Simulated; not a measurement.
# Work function of Cu(110) under F

RPBE in the unnamed code; the work function is that of the covered face.

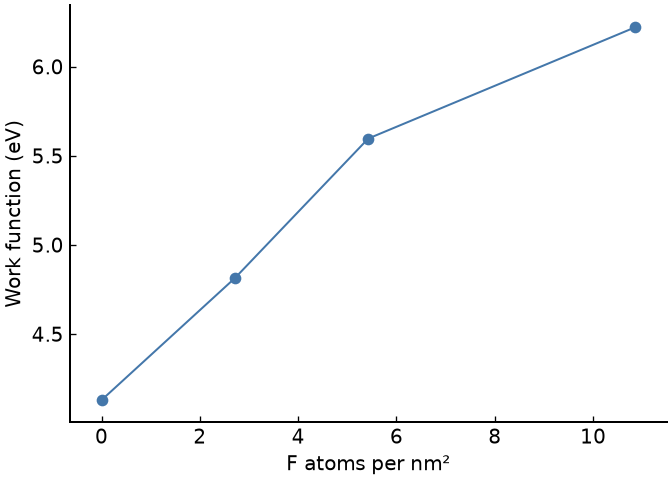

The clean face has 4.13 eV. With F the work function rises to 6.22 eV at 10.9 per nm², the densest layer that was run. F was placed in hollows in every run. Whether layers this dense form on the real surface, or with other sites, isn't tested.

Unless a measurement is named, the values are calculated.

Measured cost of this study's runs, whether or not they are used above (unnamed code, RPBE, cutoff 420 eV), all on 4 threads of Arm Neoverse V1, shared host:

| run | formula | atoms | k-mesh | wall time |
| --- | --- | --- | --- | --- |
| relaxation of atoms | Cu | 5 | 8×12×1 | 41 s |
| relaxation of atoms and DOS | Cu20F | 21 | 4×6×1 | 13 min |
| relaxation of atoms and DOS | Cu10F | 22 | 4×6×1 | 13 min |
| relaxation of atoms | Cu5F | 6 | 8×12×1 | 81 s |
